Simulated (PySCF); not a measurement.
# C$_{2}$H$_{9}$NSi$_{3}$ (SMILES N#C[SiH2][SiH2]C[SiH3]): what the fields show

```xyz
15

N     2.8253    1.6688    0.3163
C     2.3116    0.7346    0.7381
Si    1.4261   -0.7936    1.3469
Si   -0.0740   -1.4680   -0.2833
C    -0.7128    0.0169   -1.2848
Si   -1.6372    1.3479   -0.2881
H     2.5286   -1.7194    1.6376
H     0.8595   -0.3620    2.6304
H    -1.2176   -2.1649    0.3260
H     0.5492   -2.4330   -1.2057
H    -1.3668   -0.3487   -2.0774
H     0.1329    0.4910   -1.7858
H    -0.7060    1.9684    0.6559
H    -2.7350    0.7154    0.4499
H    -2.1882    2.3544   -1.1978
```

Geometry: GFN2-xTB.

The calculation used PBE0/pcSseg-1, SCF density, gas phase, non-relativistic in PySCF.

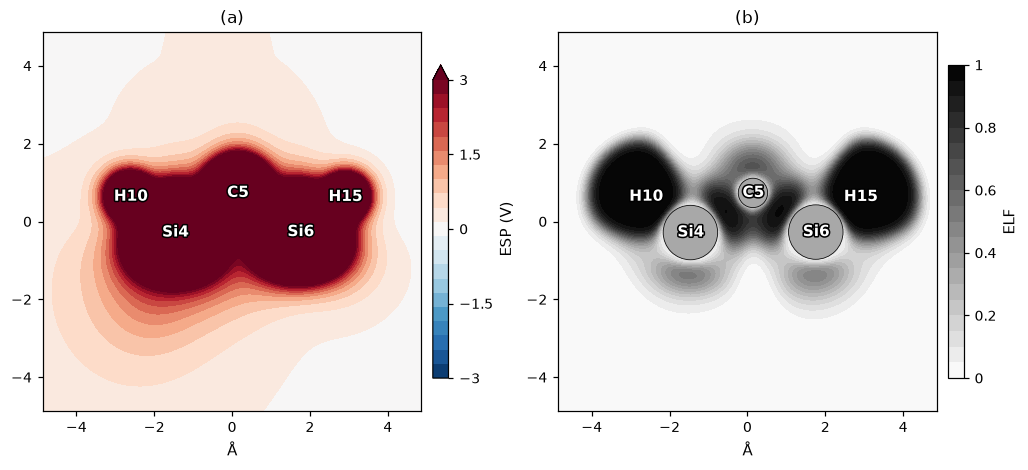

Figure 1. (a) molecular electrostatic potential; (b) ELF on the plane of atoms Si4, C5 and Si6. Grey discs cover the atomic cores in the ELF map.

Question: Describe what can be read from this map.

Answer: The section cuts through Si, C and H sites. Si–H (1.47 Å): the ELF climbs to about 1 towards the hydrogen, as it does in any bond to H. The potential has no marked negative region in this plane.

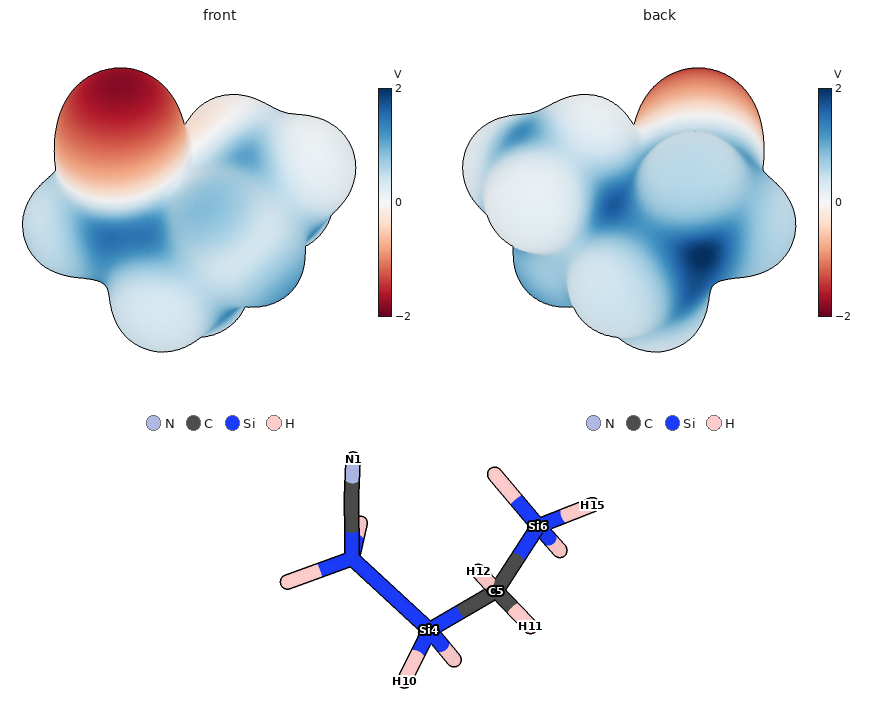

Figure 2. The electrostatic potential painted on the density surface at 0.002 e/bohr³, seen from the front and from behind; red is negative and blue positive. The bare structure is drawn below in the same view.

Question: Where is the surface potential most negative and most positive?

Answer: The most negative region (about −1.8 V) lies over N1, the most positive (about +1.9 V) over Si3. N1 is a likely acceptor of a hydrogen bond.

Question: How polar is the molecule by this calculation?

Answer: Its dipole moment is 3.59 D.

The PBE0/pcSseg-1 NMR shielding run behind this (15 atoms in its input) took 30 s of wall time on one thread of Arm Neoverse V2, with a peak memory of 0.75 GiB. The host was shared with other jobs, which can slow a run.
